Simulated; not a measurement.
# Ca2Se: one candidate of a structure search

Aim: relax a trial structure of Ca2Se and see where it ends.

Computed with an electronic-structure code (DFT PBE, scalar-relativistic, plane waves, PAW, unless a step's input says otherwise).

## Step 1: The starting structure

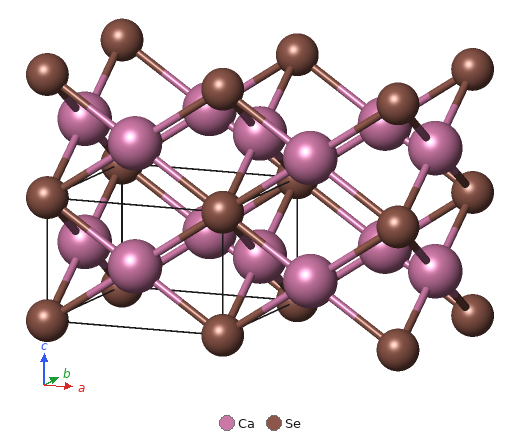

Start, viewed slightly off an axis; calcium pink, selenium brown. 2×1×2 cells are drawn. Atoms on the faces are drawn again on the opposite ones.

As a file:

```
CELL_PARAMETERS angstrom
4.74014 0.00000 0.00000
0.00000 4.74014 0.00000
0.00000 0.00000 3.12260
ATOMIC_POSITIONS crystal
Ca 0.00000 0.50000 0.50000
Ca 0.50000 0.00000 0.50000
Se 0.00000 0.00000 0.00000
```

The cell is invented: species swapped into a database cell of Hg2Rh (P4/mmm, No. 123), with Ca on the Hg sites and Se on the Rh sites. Lengths come from tabulated atomic sizes and are only a guess.

## Step 2: A first look at the guess

Contents of input.yaml:

```yaml
crystal:
  lattice:
    - [4.74013824, 0.0, 0.0]
    - [0.0, 4.74013824, 0.0]
    - [0.0, 0.0, 3.12259583]
  atoms:
    - { symbol: Ca, position: [0.0, 0.5, 0.5] }
    - { symbol: Ca, position: [0.5, 0.0, 0.5] }
    - { symbol: Se, position: [0.0, 0.0, 0.0] }
basis:
  ecutwfc: 420
kpoints:
  mp_grid: { grid: [4, 4, 6] }
hamiltonian:
  xc: pbe
scf:
  occupations: { method: gaussian, width: 0.1 }
  lower_state_search: "off"
output:
  forces: true
  stress: true
  eigenvalues: true
```

The run is started by

```console
> dft run input.yaml --threads 1 --pin off --max-ram 2560MiB --backend cpu --events-out ev --progress --plain --runs-dir out
```

What it wrote (excerpt; [...] marks lines left out):

```text
[...]
SCF converged after 8 iterations
Free energy (F): -9104.817444 eV
[...]
E sigma→0 (E₀):  -9104.814040 eV
Entropy (-TS):   -0.006808 eV (-2.269 meV/atom)
Fermi energy:    10.795466 eV
[...]
--- Forces (eV/Å), atoms counted from 1 ---
  atom   1  Ca     0.00000000     0.00000000     0.00000000
  atom   2  Ca    -0.00000000     0.00000000     0.00000000
  atom   3  Se    -0.00000000     0.00000000     0.00000000
[...]
--- Stress (GPa, compression-positive) ---
        8.326948       0.000000       0.000000
        0.000000       8.326948       0.000000
        0.000000       0.000000      25.970504
  P = ⅓ Tr σ = 14.2081 GPa (142.081 kbar)
--- Band table (eV; the first three rows and the last of 24) ---
  k-point 0: bands = ["-37.9155", "-37.9055", "-37.8748", "-37.8748", "-37.8601", "-31.0872", "-31.0137", "-12.3232", "-12.3232", "-11.9560", "-11.9560", "-11.8982", "-11.8332", "-4.5127", "6.2605", "6.2605", "7.8920", "9.9514", "10.5561", "10.6281", "10.7332", "13.8801"]
[...]
```

Run time: 2.6 s. Hardware: 1 thread of Intel Xeon Platinum 8488C (Sapphire Rapids), shared host; peak memory 0.36 GiB.

Read-out: pressure 14.2 GPa, largest force 0.00 eV/Å, gap on this mesh none (metal). A guess like this is first relaxed loosely on the coarse mesh.

## Step 3: Rough relaxation on the coarse mesh

Changes to input.yaml since step 2:

```diff
@@ -22 +22,6 @@
   eigenvalues: true
+relax:
+  adjacent_minimum: "off"
+  f_tol: 0.04
+  max_steps: 70
+  cell: { stress_tol: 0.4 }
```

The run is started by

```console
> dft run input.yaml --threads 1 --pin off --max-ram 2560MiB --backend cpu --events-out ev --progress --plain --runs-dir out
```

What it wrote:

```text
Warning: RAYON_NUM_THREADS=1 ignored (pool sized by the plan → 1); use --threads N
Engine: dft, x86_64-unknown-linux-gnu
Pseudopotentials: kind: paw
Pseudopotential: Ca, paw, valence charge 10, recommended cutoff 420 eV (normal), Ca.paw
Pseudopotential: Se, paw, valence charge 16, recommended cutoff 420 eV (normal), Se.paw
Functional definition: PBE
  parameter kappa = 0.804
  parameter beta = 0.06672455060314922
  exchange = pbe_x(kappa = kappa, mu = beta*pi^2/3)
  correlation = pbe_c(beta = beta)
Crystal: 3 atoms, lattice volume = 70.161 Å³
Basis set: ecut = 420 eV, 1395 PW (Γ), exchange–correlation on 64×64×48 points (8 copies of the dense FFT grid, shifted against one another)
Bands: 22, of which v1, the nominal top of the filled ones, is band 18 counted from 1 (17 counted from 0)
Symmetry: 16 space group operations
Space group: P4/mmm (ITA 123), of the structure as read, at distance tolerance 4.1e-5 Å
k-points: 24 of 96
Non-local potential: Ca, projectors of the file, l = 0: 3, l = 1: 2, l = 2: 2
Non-local potential: Se, projectors of the file, l = 0: 2, l = 1: 2, l = 2: 3, l = 3: 1
PAW form: soft (Blöchl's): semilocal exchange-correlation on the pseudo side does not see the compensation charge
PAW one-centre angular grid: Ca, 110 points (default); XC on 64 Gauss nodes
PAW one-centre angular grid: Se, 590 points (default); XC on 64 Gauss nodes
Initial density: superposition of atomic densities (neutral atoms: chi_scale 0, normalization atom), corrected by the library's trained network
Initial wavefunctions: pseudopotential atomic-orbital guess
Functional: x = pbe(κ = 0.804, μ = 0.2195149727645171), c = pbe(β = 0.06672455060314922)
SCF iter   1: F=—  HF=-9104.820815 eV  |F-HF|=—  |Δ(HF+E_count)|=         —  Δρ=4.37e-3  dr2=2.22e-2  ethr=1.77e-3  ⟨swp⟩=6.7  Hψ=2743  notcnv=0
preconditioner: auto → Kerker (q_TF=auto, 2.441 Å⁻¹)  [metal: Δε(μ)=0.081 eV  Ē_g=5.229 eV  σ=0.100 eV  W_gap=0.42  n_scr=18 (ndim 8)  ℏωp=12.5 eV  f_vac=0.000  D(μ)=1.26/eV (n_scr^D=4)]
SCF iter   2: F=—  HF=-9104.818903 eV  |F-HF|=—  |Δ(HF+E_count)|=   1.91e-3  Δρ=2.88e-3  dr2=1.08e-2  ethr=6.17e-5  ⟨swp⟩=1.2  Hψ=730  notcnv=0
SCF iter   3: F=—  HF=-9104.817795 eV  |F-HF|=—  |Δ(HF+E_count)|=   1.11e-3  Δρ=8.43e-4  dr2=1.17e-3  ethr=3.01e-5  ⟨swp⟩=2.2  Hψ=663  notcnv=0
SCF iter   4: F=—  HF=-9104.817591 eV  |F-HF|=—  |Δ(HF+E_count)|=   2.04e-4  Δρ=3.17e-4  dr2=1.71e-4  ethr=3.26e-6  ⟨swp⟩=2.0  Hψ=965  notcnv=0
SCF iter   5: F=—  HF=-9104.817526 eV  |F-HF|=—  |Δ(HF+E_count)|=   6.56e-5  Δρ=1.56e-4  dr2=2.99e-5  ethr=4.74e-7  ⟨swp⟩=2.0  Hψ=963  notcnv=0
SCF iter   6: F=—  HF=-9104.817444 eV  |F-HF|=—  |Δ(HF+E_count)|=   8.13e-5  Δρ=3.64e-5  dr2=1.39e-6  ethr=8.31e-8  ⟨swp⟩=2.0  Hψ=648  notcnv=0
SCF iter   7: F=—  HF=-9104.817444 eV  |F-HF|=—  |Δ(HF+E_count)|=   5.67e-9  Δρ=1.01e-5  dr2=1.35e-7  ethr=3.86e-9  ⟨swp⟩=2.5  Hψ=748  notcnv=0
SCF iter   8: F=-9104.817444 eV  HF=-9104.817444 eV  |F-HF|=9.20e-10  |Δ(HF+E_count)|=   4.04e-9  Δρ=2.45e-6  dr2=7.48e-9  ethr=2.78e-10  ⟨swp⟩=4.8  Hψ=1934  notcnv=0
SCF 1 converged in 8 iterations: F = -9104.817444 eV  dr2 = 7.48e-9
relax step   1: F+E_penalty+E_count = -9104.81744427 eV  Δ(F+E_penalty+E_count) = +0.000e0 eV  max|allowed force component| = 1.985e-29 eV/Å  Δτ_max = 0.0000 Å  P = +14.208 GPa  Ω = 70.161 Å³  (8 SCF iters, dr2 threshold 1.00e-7 eV, accepted)
Crystal: 3 atoms, lattice volume = 75.677 Å³
Basis set: ecut = 420 eV, 1495 PW (Γ), exchange–correlation on 64×64×48 points (8 copies of the dense FFT grid, shifted against one another)
Initial density: handed on by an earlier stage of this run
Initial wavefunctions: those handed on with the density
iter 1 solved again at ethr=8.68e-5 eV; its pass at ethr=3.10e-3 eV (dr2=3.13e-2 eV) is discarded
SCF iter   1: F=—  HF=-9105.357226 eV  |F-HF|=—  |Δ(HF+E_count)|=         —  Δρ=4.61e-3  dr2=3.17e-2  ethr=8.68e-5  ⟨swp⟩=2.1  Hψ=3275  notcnv=0
preconditioner: auto → Kerker (q_TF=auto, 2.411 Å⁻¹)  [metal: Δε(μ)=0.040 eV  Ē_g=5.185 eV  σ=0.100 eV  W_gap=0.22  n_scr=18 (ndim 8)  ℏωp=12.1 eV  f_vac=0.000  D(μ)=1.82/eV (n_scr^D=10)]
SCF iter   2: F=—  HF=-9105.349946 eV  |F-HF|=—  |Δ(HF+E_count)|=   7.28e-3  Δρ=2.58e-3  dr2=9.99e-3  ethr=8.68e-5  ⟨swp⟩=2.0  Hψ=648  notcnv=0
SCF iter   3: F=—  HF=-9105.346790 eV  |F-HF|=—  |Δ(HF+E_count)|=   3.16e-3  Δρ=6.95e-4  dr2=5.55e-4  ethr=2.78e-5  ⟨swp⟩=2.0  Hψ=991  notcnv=0
SCF iter   4: F=—  HF=-9105.346507 eV  |F-HF|=—  |Δ(HF+E_count)|=   2.83e-4  Δρ=3.61e-4  dr2=1.06e-4  ethr=1.54e-6  ⟨swp⟩=2.0  Hψ=963  notcnv=0
SCF iter   5: F=—  HF=-9105.346436 eV  |F-HF|=—  |Δ(HF+E_count)|=   7.10e-5  Δρ=8.78e-5  dr2=9.59e-6  ethr=2.93e-7  ⟨swp⟩=1.8  Hψ=593  notcnv=0
SCF iter   6: F=—  HF=-9105.346435 eV  |F-HF|=—  |Δ(HF+E_count)|=   4.67e-7  Δρ=2.19e-5  dr2=4.88e-7  ethr=2.66e-8  ⟨swp⟩=2.0  Hψ=649  notcnv=0
SCF iter   7: F=-9105.346436 eV  HF=-9105.346436 eV  |F-HF|=8.42e-10  |Δ(HF+E_count)|=   5.35e-8  Δρ=5.40e-6  dr2=3.18e-8  ethr=8.33e-10  ⟨swp⟩=5.5  Hψ=2366  notcnv=0
SCF 2 converged in 7 iterations: F = -9105.346436 eV  dr2 = 3.18e-8
relax step   2: F+E_penalty+E_count = -9105.34643555 eV  Δ(F+E_penalty+E_count) = -5.290e-1 eV  max|allowed force component| = 9.598e-30 eV/Å  Δτ_max = 0.0000 Å  P = +8.345 GPa  Ω = 75.677 Å³  energy of the carried Pulay correction = -2.686e-4 eV  (7 SCF iters, dr2 threshold 3.00e-7 eV, accepted)
Crystal: 3 atoms, lattice volume = 81.339 Å³
Basis set: ecut = 420 eV, 1559 PW (Γ), exchange–correlation on 64×64×48 points (8 copies of the dense FFT grid, shifted against one another)
iter 1 solved again at ethr=1.11e-4 eV; its pass at ethr=3.10e-3 eV (dr2=3.99e-2 eV) is discarded
SCF iter   1: F=—  HF=-9105.668615 eV  |F-HF|=—  |Δ(HF+E_count)|=         —  Δρ=5.00e-3  dr2=4.04e-2  ethr=1.11e-4  ⟨swp⟩=2.0  Hψ=3401  notcnv=0
preconditioner: auto → Kerker (q_TF=auto, 2.382 Å⁻¹)  [metal: Δε(μ)=0.024 eV  Ē_g=5.053 eV  σ=0.100 eV  W_gap=0.14  n_scr=18 (ndim 8)  ℏωp=11.6 eV  f_vac=0.000  D(μ)=2.68/eV (n_scr^D=18)]
SCF iter   2: F=—  HF=-9105.660233 eV  |F-HF|=—  |Δ(HF+E_count)|=   8.38e-3  Δρ=2.87e-3  dr2=1.35e-2  ethr=1.11e-4  ⟨swp⟩=2.0  Hψ=618  notcnv=0
SCF iter   3: F=—  HF=-9105.656999 eV  |F-HF|=—  |Δ(HF+E_count)|=   3.23e-3  Δρ=8.62e-4  dr2=9.44e-4  ethr=3.76e-5  ⟨swp⟩=2.0  Hψ=970  notcnv=0
SCF iter   4: F=—  HF=-9105.656236 eV  |F-HF|=—  |Δ(HF+E_count)|=   7.63e-4  Δρ=4.84e-4  dr2=2.29e-4  ethr=2.62e-6  ⟨swp⟩=2.0  Hψ=964  notcnv=0
SCF iter   5: F=—  HF=-9105.656173 eV  |F-HF|=—  |Δ(HF+E_count)|=   6.26e-5  Δρ=1.18e-4  dr2=1.80e-5  ethr=6.35e-7  ⟨swp⟩=2.1  Hψ=940  notcnv=0
SCF iter   6: F=—  HF=-9105.656165 eV  |F-HF|=—  |Δ(HF+E_count)|=   8.14e-6  Δρ=3.21e-5  dr2=1.35e-6  ethr=4.99e-8  ⟨swp⟩=2.0  Hψ=962  notcnv=0
SCF iter   7: F=-9105.656165 eV  HF=-9105.656165 eV  |F-HF|=4.66e-8  |Δ(HF+E_count)|=   5.97e-9  Δρ=7.91e-6  dr2=1.03e-7  ethr=8.33e-10  ⟨swp⟩=7.0  Hψ=2678  notcnv=0
SCF 3 converged in 7 iterations: F = -9105.656165 eV  dr2 = 1.03e-7
relax step   3: F+E_penalty+E_count = -9105.65616479 eV  Δ(F+E_penalty+E_count) = -3.097e-1 eV  max|allowed force component| = 2.058e-29 eV/Å  Δτ_max = 0.0000 Å  P = +4.331 GPa  Ω = 81.339 Å³  energy of the carried Pulay correction = -5.242e-4 eV  (7 SCF iters, dr2 threshold 3.00e-7 eV, accepted)
[... 12 lines left out ...]
relax step   4: F+E_penalty+E_count = -9105.80924362 eV  Δ(F+E_penalty+E_count) = -1.531e-1 eV  max|allowed force component| = 1.223e-29 eV/Å  Δτ_max = 0.0000 Å  P = +1.665 GPa  Ω = 86.408 Å³  energy of the carried Pulay correction = -7.385e-4 eV  (7 SCF iters, dr2 threshold 3.00e-7 eV, accepted)
[... 12 lines left out ...]
relax step   5: F+E_penalty+E_count = -9105.84615732 eV  Δ(F+E_penalty+E_count) = -3.691e-2 eV  max|allowed force component| = 4.240e-30 eV/Å  Δτ_max = 0.0000 Å  P = +0.181 GPa  Ω = 89.816 Å³  energy of the carried Pulay correction = -8.758e-4 eV  (7 SCF iters, dr2 threshold 3.00e-7 eV, accepted)
[... 11 lines left out ...]
relax step   6: F+E_penalty+E_count = -9105.85297476 eV  Δ(F+E_penalty+E_count) = -6.817e-3 eV  max|allowed force component| = 4.339e-30 eV/Å  Δτ_max = 0.0000 Å  P = +0.324 GPa  Ω = 89.816 Å³  stress off target by 6.90e-1 GPa  SCF on the basis re-selected at this cell (its energy is not comparable with the rows above)  (6 SCF iters)
[... 12 lines left out ...]
relax step   7: F+E_penalty+E_count = -9105.85459046 eV  Δ(F+E_penalty+E_count) = -1.616e-3 eV  max|allowed force component| = 4.142e-30 eV/Å  Δτ_max = 0.0000 Å  P = +0.077 GPa  Ω = 90.570 Å³  energy of the carried Pulay correction = -3.253e-5 eV  (6 SCF iters, dr2 threshold 3.00e-7 eV, accepted)
iter 1 solved again at ethr=3.53e-8 eV; its pass at ethr=3.10e-3 eV (dr2=1.27e-5 eV) is discarded
SCF iter   1: F=—  HF=-9105.854277 eV  |F-HF|=—  |Δ(HF+E_count)|=         —  Δρ=1.75e-4  dr2=6.36e-7  ethr=3.53e-8  ⟨swp⟩=3.8  Hψ=4291  notcnv=0
preconditioner: auto → Kerker (q_TF=auto, 2.339 Å⁻¹)  [metal: Δε(μ)=0.035 eV  Ē_g=4.716 eV  σ=0.100 eV  W_gap=0.20  n_scr=18 (ndim 8)  ℏωp=11.0 eV  f_vac=0.000  D(μ)=2.11/eV (n_scr^D=10)]
SCF iter   2: F=—  HF=-9105.854536 eV  |F-HF|=—  |Δ(HF+E_count)|=   2.59e-4  Δρ=8.88e-5  dr2=1.72e-7  ethr=1.77e-9  ⟨swp⟩=2.0  Hψ=619  notcnv=0
SCF iter   3: F=—  HF=-9105.854617 eV  |F-HF|=—  |Δ(HF+E_count)|=   8.10e-5  Δρ=1.31e-6  dr2=4.99e-9  ethr=4.79e-10  ⟨swp⟩=2.0  Hψ=623  notcnv=0
SCF iter   4: F=-9105.854617 eV  HF=-9105.854617 eV  |F-HF|=3.98e-10  |Δ(HF+E_count)|=   1.38e-9  Δρ=7.41e-7  dr2=1.38e-9  ethr=5.33e-12  ⟨swp⟩=4.9  Hψ=2048  notcnv=0
SCF 8 converged in 4 iterations: F = -9105.854617 eV  dr2 = 1.38e-9
relax step   8: F+E_penalty+E_count = -9105.85461727 eV  Δ(F+E_penalty+E_count) = -2.681e-5 eV  max|allowed force component| = 1.578e-30 eV/Å  Δτ_max = 0.0000 Å  P = +0.077 GPa  Ω = 90.570 Å³  stress off target by 1.74e-1 GPa  SCF on the basis re-selected at this cell (its energy is not comparable with the rows above)  (4 SCF iters)
basis re-selected at this cell: Δ(F+E_penalty+E_count) = -2.681e-5 eV, ΔP = -0.000 GPa vs the last step (what re-selecting the basis moved, of the pressure what is left beyond the Pulay correction that the steps carried, after the strain that the cell walked since its last selection, with what the two solves' SCF thresholds leave and, on support functions, any second-order correction that the steps lacked; it is no measure of the basis error at this ecutwfc). This SCF's stress stands 1.74e-1 GPa from its target on what of the cell is left free (relax.cell.stress_tol is 4.00e-1 GPa) and its largest allowed force component is 1.58e-30 eV/Å (relax.f_tol is 4.00e-2 eV/Å): within both
SCF converged after 4 iterations
Free energy (F): -9105.854617 eV
Harris-Foulkes:  -9105.854617 eV  (|F-HF|=3.98e-10)
Internal energy: -9105.844057 eV  (E = F + TS)
E sigma→0 (E₀):  -9105.849337 eV
Entropy (-TS):   -0.010560 eV (-3.520 meV/atom)
Fermi energy:    7.889203 eV
--- Per-component energies (eV) ---
  E_band       = -705.634717
  E_kinetic    = 675.139870
  E_local      = -4451.952610  (includes V_loc(G=0)·N_el)
  E_nonlocal   = -468.830222
  E_hartree    = 1945.475553
  E_xc         = -379.235316
  E_vxc        = -441.318105  (∫ρ·V_xc dr)
  E_paw        = -3627.723049  (= ΣΔE_a)
  E_vpaw       = 90.376721  (= ΣTr[D̂ρ^β])
  E_aug_tail   = -0.000598  (compensation charges beyond the density's cutoff)
  E_ewald      = -2798.717686
  E_smearing   = -0.010560  (= −TS)
  E_closure    = 0.000000  (closes the sum)
  Σ components = -9105.854617   (vs F -9105.854617, Δ=0.00e0)
--- Forces (eV/Å), atoms counted from 1 ---
  atom   1  Ca     0.00000000     0.00000000     0.00000000
  atom   2  Ca     0.00000000     0.00000000     0.00000000
  atom   3  Se     0.00000000     0.00000000     0.00000000
  max |Σ_I F_I| component: 5.52e-30 eV/Å
--- Stress (GPa, compression-positive) ---
        0.027833       0.000000       0.000000
        0.000000       0.027833       0.000000
        0.000000       0.000000       0.174100
  P = ⅓ Tr σ = 0.0766 GPa (0.766 kbar)
--- Band table (eV; the first three rows and the last of 24) ---
  k-point 0: bands = ["-40.7033", "-40.6986", "-40.6907", "-40.6907", "-40.6833", "-34.4011", "-34.3605", "-15.5152", "-15.5152", "-15.3845", "-15.3375", "-15.2765", "-15.2765", "-6.3526", "3.9527", "3.9527", "5.4621", "5.5190", "7.8683", "8.1873", "8.2428", "9.6281"]
  k-point 1: bands = ["-40.7033", "-40.6986", "-40.6907", "-40.6907", "-40.6831", "-34.3988", "-34.3584", "-15.5100", "-15.5100", "-15.4217", "-15.3665", "-15.2739", "-15.2739", "-6.2152", "3.8753", "3.8753", "4.0571", "5.8925", "8.3700", "8.6738", "8.6959", "10.1838"]
  k-point 2: bands = ["-40.7033", "-40.6986", "-40.6908", "-40.6908", "-40.6827", "-34.3941", "-34.3542", "-15.4995", "-15.4995", "-15.4951", "-15.4238", "-15.2685", "-15.2685", "-5.9133", "2.4670", "3.7244", "3.7244", "6.7381", "8.6569", "9.0554", "10.0213", "10.2767"]
  k-point 23: bands = ["-40.7032", "-40.6986", "-40.6909", "-40.6909", "-40.6825", "-34.3714", "-34.3714", "-15.5819", "-15.4852", "-15.4852", "-15.4449", "-15.3158", "-15.2069", "-5.8630", "2.8216", "3.9521", "3.9521", "7.1792", "7.8477", "7.8477", "9.8465", "10.2075"]
--- Relaxed structure (6 steps of the walk, 6 accepted, 2 SCFs on fresh bases) ---
  F+E_penalty+E_count = -9105.85461727 eV   max|allowed force component| = 1.578e-30 eV/Å   (the final SCF, on the basis selected at the relaxed cell)
  cell:  # Å, volume = 90.5702 Å³
    - [4.93099713929048, 8.300358124866171e-34, 0.0]
    - [8.300358124866171e-34, 4.93099713929048, 0.0]
    - [0.0, 0.0, 3.724911498604513]
  atoms:
    - { symbol: Ca, position: [-5.1182523787209794e-36, 0.5, 0.49999999999999994] }
    - { symbol: Ca, position: [0.5, -1.173806820007788e-37, 0.49999999999999994] }
    - { symbol: Se, position: [4.114936866196647e-36, 2.0004313411401945e-37, 0.0] }
```

Run time: 14 s. Hardware: 1 thread of Intel Xeon Platinum 8488C (Sapphire Rapids), shared host; peak memory 0.43 GiB.

The steps of the relaxation:

```
step  energy from step 1 (eV/cell)  largest force component (eV/Å)  pressure (GPa)  volume (Å³)
   1                        0.0000                          0.0000           14.21        70.16
   2                       -0.5290                          0.0000            8.34        75.68
   3                       -0.8387                          0.0000            4.33        81.34
   4                       -0.9918                          0.0000            1.67        86.41
   5                       -1.0287                          0.0000            0.18        89.82
   6                       -1.0355                          0.0000            0.32        89.82
   7                       -1.0371                          0.0000            0.08        90.57
   8                       -1.0372                          0.0000            0.08        90.57
```

Step 1 is the start. Steps 6, 8 each repeat the geometry before them on a plane-wave basis chosen anew, so the energy can jump there without any move.

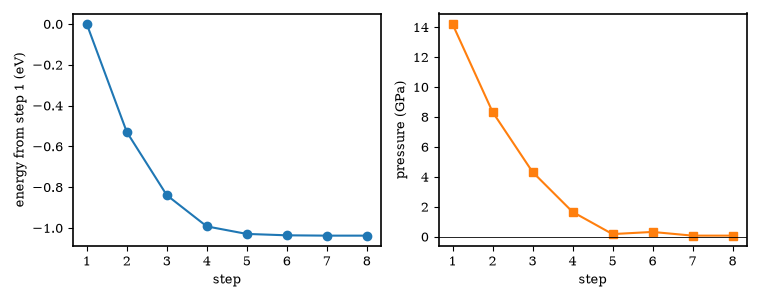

Energy and pressure along the relaxation.

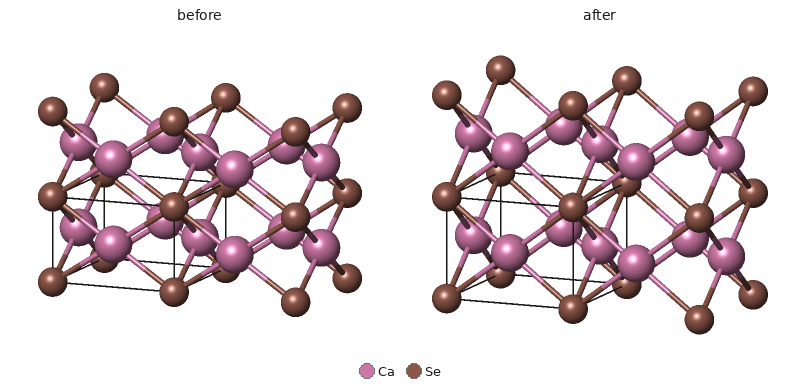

The structure before (left) and after (right) the relaxation, drawn at the same scale.

|  | before | after | change |
| --- | --- | --- | --- |
| a (Å) | 4.740 | 4.931 | +4.0 % |
| b (Å) | 4.740 | 4.931 | +4.0 % |
| c (Å) | 3.123 | 3.725 | +19.3 % |
| volume (Å³/atom) | 23.39 | 30.19 | +29.1 % |
| shortest distance (Å) | 2.838 | 3.090 | +8.9 % |
| space group (0.01 Å) | P4/mmm | P4/mmm | same |

Forces and stress were held to the start's 16 operations: a distortion of lower symmetry was not tested.

[end of part 1 of 2]
